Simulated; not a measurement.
# ZnO (4H polytype type): from bands to localised orbitals, part 3 of 4

Aim: build maximally localised Wannier functions for ZnO (4H polytype type) from several sets of trial orbitals, and check spreads and centres, and how well the models interpolate the bands. The runs, in order: PBE, anion s p, 6×6×2; PBE, anion s p, 12×12×2; PBE, anion p, 6×6×2; PBE, metal d and anion p, 6×6×2; PBE, metal d, 6×6×2; r2SCAN, anion s p, 6×6×2; r2SCAN, anion p, 6×6×2 (level, trial orbitals, Wannier mesh).

Plane waves, PAW.

**6. PBE, metal d, 6×6×2**

Contents of input.yaml:

```yaml
crystal:
  lattice:
    - [3.2264991538, 0.0, 0.0]
    - [-1.6132495769, 2.7942302324, 0.0]
    - [0.0, 0.0, 10.472602147]
  atoms:
    - { symbol: Zn, position: [0.0, 0.0, -0.0006159373] }
    - { symbol: Zn, position: [0.3333333333, 0.6666666667, 0.2495637822] }
    - { symbol: Zn, position: [0.0, 0.0, 0.4993840627] }
    - { symbol: Zn, position: [0.6666666667, 0.3333333333, 0.7495637822] }
    - { symbol: O, position: [0.0, 0.0, 0.1881525679] }
    - { symbol: O, position: [0.3333333333, 0.6666666667, 0.4378995872] }
    - { symbol: O, position: [0.0, 0.0, 0.6881525679] }
    - { symbol: O, position: [0.6666666667, 0.3333333333, 0.9378995872] }
kpoints:
  mp_grid: { grid: [9, 9, 2] }
  band_path:
    path:
      - [[0.0, 0.0, 0.0], [0.5, 8.271794068512e-17, 4.43268853986e-34], [0.3333333333333, 0.3333333333333, -3.034402115482e-34], [0.0, 0.0, 0.0], [4.974268723889e-51, -1.495158469479e-50, 0.5], [0.5, 8.271794068512e-17, 0.5], [0.3333333333333, 0.3333333333333, 0.5], [4.974268723889e-51, -1.495158469479e-50, 0.5]]
      - [[0.5, 8.271794068512e-17, 0.5], [0.5, 8.271794068512e-17, 4.43268853986e-34]]
      - [[0.3333333333333, 0.3333333333333, 0.5], [0.3333333333333, 0.3333333333333, -3.034402115482e-34]]
    npoints: 10
hamiltonian:
  xc: pbe
scf:
  occupations: { method: fixed }
  n_extra_bands: 6
output:
  forces: false
  stress: false
  eigenvalues: true
  wannier:
    kmesh: [6, 6, 2]
    projections: [{ species: Zn, l: d, shell: 3 }]
    minimise: true
    write_hr: true
    conv_tol: 1.0e-08
    max_iter: 3000
```

Command:

```console
dft run input.yaml --threads 4 --pin off --max-ram 5529MiB --backend cpu --events-out ev --progress --plain --runs-dir out
```

Log:

```text
Warning: RAYON_NUM_THREADS=4 ignored (pool sized by the plan → 4); use --threads N
scf.n_extra_bands = 6 over 36 filled bands (N_el = 72.0): the run solves 42 bands
Engine: dft, aarch64-unknown-linux-gnu
Pseudopotentials: kind: paw
Pseudopotential: Zn, paw, valence charge 12, recommended cutoff 420 eV (normal), Zn.paw
Pseudopotential: O, paw, valence charge 6, recommended cutoff 420 eV (normal), O.paw
Functional definition: PBE
  parameter kappa = 0.804
  parameter beta = 0.06672455060314922
  exchange = pbe_x(kappa = kappa, mu = beta*pi^2/3)
  correlation = pbe_c(beta = beta)
Crystal: 8 atoms, lattice volume = 94.417 Å³
Basis set: ecut = 420 eV, 1907 PW (Γ)
Bands: 42, of which v1, the nominal top of the filled ones, is band 36 counted from 1 (35 counted from 0)
Symmetry: 12 space group operations
Space group: P63mc (ITA 186), of the structure as read, at distance tolerance 4.6e-5 Å
k-points: 24 of 162
Non-local potential: Zn, projectors of the file, l = 0: 2, l = 1: 2, l = 2: 3, l = 3: 1
Non-local potential: O, projectors of the file, l = 0: 2, l = 1: 2, l = 2: 1
PAW form: soft (Blöchl's): semilocal exchange-correlation on the pseudo side does not see the compensation charge
PAW one-centre angular grid: Zn, 590 points (default); XC on 64 Gauss nodes
PAW one-centre angular grid: O, 110 points (default); XC on 64 Gauss nodes
Initial density: superposition of atomic densities (neutral atoms: chi_scale 0, normalization atom), corrected by the library's trained network
Initial wavefunctions: pseudopotential atomic-orbital guess
Functional: x = pbe(κ = 0.804, μ = 0.2195149727645171), c = pbe(β = 0.06672455060314922)
SCF iter   1: F=—  HF=-15547.277390 eV  |F-HF|=—  |Δ(HF+E_count)|=         —  Δρ=6.96e-4  dr2=2.17e-4  ethr=1.77e-3  ⟨swp⟩=5.0  Hψ=3230  notcnv=0  defer=86
preconditioner: auto → Resta (q_TF=auto, 2.608 Å⁻¹)  ε∞=8.3  [insulator: Δε(μ)=0.750 eV  Ē_g=12.023 eV  n_scr=38 (ndim 8)  ℏωp=32.4 eV  f_vac=0.024  ε∞_Penn≈8.3]
SCF iter   2: F=—  HF=-15547.280726 eV  |F-HF|=—  |Δ(HF+E_count)|=   3.34e-3  Δρ=4.91e-4  dr2=1.17e-4  ethr=3.01e-7  ⟨swp⟩=3.0  Hψ=2637  notcnv=0  defer=96
SCF iter   3: F=—  HF=-15547.280832 eV  |F-HF|=—  |Δ(HF+E_count)|=   1.06e-4  Δρ=2.84e-4  dr2=5.22e-5  ethr=1.62e-7  ⟨swp⟩=2.0  Hψ=1635  notcnv=0  defer=77
SCF iter   4: F=—  HF=-15547.280936 eV  |F-HF|=—  |Δ(HF+E_count)|=   1.03e-4  Δρ=1.67e-4  dr2=2.02e-5  ethr=7.26e-8  ⟨swp⟩=2.0  Hψ=1875  notcnv=0  defer=96
SCF iter   5: F=—  HF=-15547.280933 eV  |F-HF|=—  |Δ(HF+E_count)|=   3.18e-6  Δρ=5.10e-5  dr2=2.04e-6  ethr=2.81e-8  ⟨swp⟩=2.0  Hψ=1722  notcnv=0  defer=96
SCF iter   6: F=—  HF=-15547.280933 eV  |F-HF|=—  |Δ(HF+E_count)|=   1.30e-7  Δρ=1.95e-5  dr2=4.97e-7  ethr=2.83e-9  ⟨swp⟩=2.0  Hψ=1734  notcnv=0  defer=96
SCF iter   7: F=—  HF=-15547.280933 eV  |F-HF|=—  |Δ(HF+E_count)|=   1.29e-7  Δρ=1.44e-5  dr2=1.26e-7  ethr=6.91e-10  ⟨swp⟩=2.0  Hψ=1734  notcnv=0  defer=96
SCF iter   8: F=-15547.280933 eV  HF=-15547.280933 eV  |F-HF|=4.80e-9  |Δ(HF+E_count)|=   5.96e-8  Δρ=3.70e-6  dr2=1.16e-8  ethr=1.39e-10  ⟨swp⟩=9.0  Hψ=3671  notcnv=0
SCF 1 converged in 8 iterations: F = -15547.280933 eV  dr2 = 1.16e-8
NSCF: frozen V_eff on 93 k-points
NSCF: frozen V_eff on 17 k-points
the Wannier pass solved 17 of the 72 points of its mesh, and has the states at the others by symmetry: states obtained by the crystal's operations at points that were solved too leave a residual of 3.62e-13 eV (read by the count's bands and the next), within 6.67e-6 eV
SCF converged after 8 iterations
Free energy (F): -15547.280933 eV
Harris-Foulkes:  -15547.280933 eV  (|F-HF|=4.80e-9)
Internal energy: -15547.280933 eV  (E = F + TS)
E sigma→0 (E₀):  -15547.280933 eV
Fermi energy:    7.350893 eV
--- Per-component energies (eV) ---
  E_band       = 137.628717
  E_kinetic    = 1224.701283
  E_local      = -7971.680569  (includes V_loc(G=0)·N_el)
  E_nonlocal   = 2670.551844
  E_hartree    = 3276.239323
  E_xc         = -840.455115
  E_vxc        = -580.457079  (∫ρ·V_xc dr)
  E_paw        = -7960.595310  (= ΣΔE_a)
  E_vpaw       = -1757.974899  (= ΣTr[D̂ρ^β])
  E_aug_tail   = 0.008432  (compensation charges beyond the density's cutoff)
  E_ewald      = -5946.050822
  E_smearing   = -0.000000  (= −TS)
  E_closure    = 0.000000  (closes the sum)
  Σ components = -15547.280933   (vs F -15547.280933, Δ=0.00e0)
--- Band table (eV; the first three rows and the last of 24) ---
  k-point 0: bands = ["-10.7894", "-10.4532", "-10.4259", "-10.0663", "1.3599", "1.4012", "1.5772", "1.5772", "1.6002", "1.6486", "1.6662", "1.6662", "1.7178", "1.7178", "1.8060", "1.8060", "2.8452", "2.8452", "2.8634", "2.8634", "2.9482", "2.9482", "2.9944", "2.9944", "3.2566", "5.0537", "5.0914", "6.5421", "6.5421", "6.9416", "6.9416", "6.9667", "6.9667", "7.3079", "7.3509", "7.3509", "8.0998", "10.6665", "10.8299", "12.7516", "15.4355", "17.4146"]
  k-point 1: bands = ["-10.6893", "-10.6893", "-10.1780", "-10.1780", "1.4620", "1.4620", "1.5106", "1.5106", "1.6100", "1.6100", "1.6100", "1.6100", "1.7738", "1.7738", "1.7738", "1.7738", "2.8560", "2.8560", "2.8560", "2.8560", "2.9699", "2.9699", "2.9699", "2.9699", "3.8747", "3.8747", "6.3318", "6.3318", "6.6652", "6.6652", "6.6652", "6.6652", "7.2365", "7.2365", "7.2365", "7.2365", "9.2178", "9.2178", "12.1136", "12.1136", "16.0450", "16.0450"]
  k-point 2: bands = ["-10.7201", "-10.4007", "-10.3735", "-10.0348", "1.3263", "1.3639", "1.5141", "1.6156", "1.6350", "1.6787", "1.7132", "1.7400", "1.7645", "1.7659", "1.8204", "1.8632", "2.8052", "2.8236", "2.8732", "2.8809", "2.9431", "2.9436", "3.0011", "3.0456", "3.2457", "5.0500", "5.0838", "6.1200", "6.3796", "6.5259", "6.5925", "6.7272", "6.8185", "6.8434", "7.2266", "7.2636", "8.9692", "11.0437", "11.2010", "13.2616", "15.4014", "17.4167"]
  k-point 23: bands = ["-9.9314", "-9.9314", "-9.9032", "-9.9032", "1.5433", "1.5433", "1.7565", "1.7565", "1.8401", "1.8401", "2.1218", "2.1218", "2.4369", "2.4369", "2.5004", "2.5004", "2.7858", "2.7858", "2.8149", "2.8149", "3.0854", "3.0854", "3.1506", "3.1506", "3.3584", "3.3584", "3.7129", "3.7129", "4.3606", "4.3606", "5.0423", "5.0423", "5.7313", "5.7313", "5.9142", "5.9142", "14.7129", "14.7129", "15.1975", "15.1975", "15.2576", "15.2576"]
Wannier search: line search 1 of at most 3000: gauge-dependent spread (as the search counts it) 0.5087328 Å², largest recent change 4.8e-2 Å² and fall left 1.1e-4 Å² against conv_tol 1.0e-8 Å², 0 stops escaped
WARN: <dir> 72 periodic images of 72 elements of H(R) lie 4.88e-4 to 1.95e-3 Å beyond their element's nearest image, near the 9.77e-4 Å window within which an element is shared among its images; whether they share it moves the interpolated H(k) by 7.6e-3 eV (Frobenius norm, root mean square over the Brillouin zone); at the model's own mesh points H(k) does not change
```

Wall time 9.7 s (4 threads of Arm Neoverse V2, shared host); peak memory 0.47 GiB.

wannier.win, as written (k points left out):

```
! dft wannier90 interface
! projections by site (counted from 0) and shell: 0 3D, 1 3D, 2 3D, 3 3D
! states of the run's bands (counted from 1): combinations of 5-36
! their least projectability: 0.8301
num_bands = 20
num_wann  = 20
num_iter  = 2000
conv_tol = 1e-8
conv_window = 5
guiding_centres = true
write_hr = true

begin unit_cell_cart
Ang
  3.2264991537539305  0.0  0.0
  -1.6132495768769652  2.7942302324398973  0.0
  0.0  0.0  10.472602147
end unit_cell_cart

begin atoms_frac
Zn  0.0  0.0  -0.0006159373
Zn  0.3333333333333333  0.6666666666666667  0.2495637822
Zn  0.0  0.0  0.4993840627
Zn  0.6666666666666667  0.3333333333333333  0.7495637822
O  0.0  0.0  0.1881525679
O  0.3333333333333333  0.6666666666666667  0.4378995872
O  0.0  0.0  0.6881525679
O  0.6666666666666667  0.3333333333333333  0.9378995872
end atoms_frac

mp_grid = 6 6 2
```

wannier.win names the bands that the functions span: combinations of 5-36 (counted from 1; 36 are filled). Combinations are drawn from entangled bands, so such a model needn't follow any one band.

The head of wannier.spreads.toml:

```toml
omega_i_ang2 = 15.742484890737018
omega_d_ang2 = 0.04489805963836918
omega_od_ang2 = 0.4381504228330371
omega_total_ang2 = 16.225533373208425
least_projectability = 0.8300627061825206
b_vectors_match_mmn = true
n_iter = 71
converged = true
rejected_fitted_steps = 1
```

The functions (centres in Å, on-site energies from the top of the filled bands):

| n | x | y | z | spread (Å²) | on-site (eV) | nearest atoms | distance (Å) |
| --- | --- | --- | --- | --- | --- | --- | --- |
| 1 | -0.025 | 0.015 | 0.075 | 0.947 | -4.929 | Zn1 | 0.09 |
| 2 | 0.002 | 0.004 | -0.002 | 0.621 | -4.676 | Zn1 | 0.01 |
| 3 | -0.002 | -0.003 | -0.002 | 0.621 | -4.676 | Zn1 | 0.01 |
| 4 | -0.029 | -0.080 | -0.059 | 0.924 | -4.949 | Zn1 | 0.10 |
| 5 | 0.055 | 0.065 | -0.059 | 0.924 | -4.949 | Zn1 | 0.10 |
| 6 | 0.013 | 1.870 | 2.703 | 0.970 | -4.958 | Zn2 | 0.09 |
| 7 | -0.002 | 1.865 | 2.614 | 0.656 | -4.693 | Zn2 | 0.00 |
| 8 | 0.002 | 1.860 | 2.614 | 0.656 | -4.693 | Zn2 | 0.00 |
| 9 | 0.031 | 1.793 | 2.565 | 0.897 | -4.959 | Zn2 | 0.09 |
| 10 | -0.045 | 1.925 | 2.565 | 0.897 | -4.959 | Zn2 | 0.09 |
| 11 | 0.025 | -0.015 | 5.311 | 0.947 | -4.929 | Zn3 | 0.09 |
| 12 | -0.002 | -0.004 | 5.234 | 0.621 | -4.676 | Zn3 | 0.01 |
| 13 | 0.002 | 0.003 | 5.234 | 0.621 | -4.676 | Zn3 | 0.01 |
| 14 | 0.029 | 0.080 | 5.178 | 0.924 | -4.949 | Zn3 | 0.10 |
| 15 | -0.055 | -0.065 | 5.178 | 0.924 | -4.949 | Zn3 | 0.10 |
| 16 | 1.600 | 0.924 | 7.940 | 0.970 | -4.958 | Zn4 | 0.09 |
| 17 | 1.615 | 0.929 | 7.850 | 0.656 | -4.693 | Zn4 | 0.00 |
| 18 | 1.612 | 0.934 | 7.850 | 0.656 | -4.693 | Zn4 | 0.00 |
| 19 | 1.582 | 1.002 | 7.801 | 0.897 | -4.959 | Zn4 | 0.09 |
| 20 | 1.658 | 0.869 | 7.801 | 0.897 | -4.959 | Zn4 | 0.09 |

The largest hoppings ⟨m, 0|H|n, R⟩, one of each Hermitian pair (signs follow the phases of the functions):

| m | n | R | distance (Å) | t (eV) |
| --- | --- | --- | --- | --- |
| 6 | 11 | 0 1 0 | 3.19 | -0.169 |
| 10 | 10 | 1 0 0 | 3.23 | -0.169 |
| 20 | 20 | 1 0 0 | 3.23 | -0.169 |
| 19 | 19 | 1 1 0 | 3.23 | -0.169 |
| 9 | 9 | 1 1 0 | 3.23 | -0.169 |
| 6 | 14 | 0 0 0 | 3.05 | -0.161 |
| 15 | 15 | 1 0 0 | 3.23 | -0.160 |
| 4 | 4 | 0 1 0 | 3.23 | -0.160 |
| 5 | 5 | 1 0 0 | 3.23 | -0.160 |
| 14 | 14 | 0 1 0 | 3.23 | -0.160 |
| 6 | 1 | 1 1 0 | 3.20 | -0.152 |
| 11 | 16 | 0 0 0 | 3.20 | -0.152 |
| 20 | 11 | 1 0 0 | 3.09 | -0.151 |
| 10 | 1 | 0 1 0 | 3.09 | -0.151 |

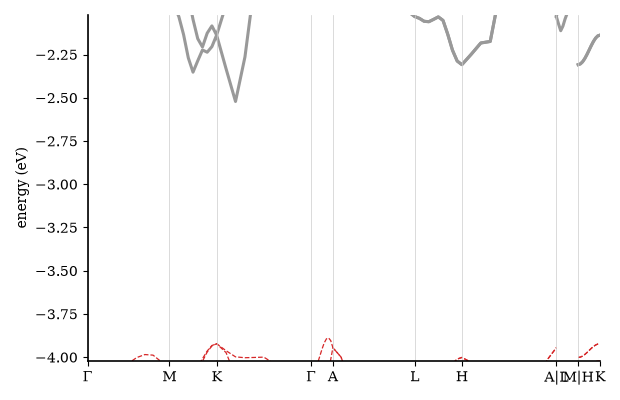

Computed bands near the gap (grey) and the bands interpolated from the model (red, dashed), from the top of the filled bands. Only the window of the computed bands is shown.

Along the path each interpolated band stays within 0.10, 0.10, 0.12, 0.12, 0.12, 0.12, 0.14, 0.14, 0.23, 0.23, 0.52, 0.16 and so on, 0.44 at most for the rest, eV of the nearest computed level, from the lowest band up.

(Continued in part 4 of 4.)
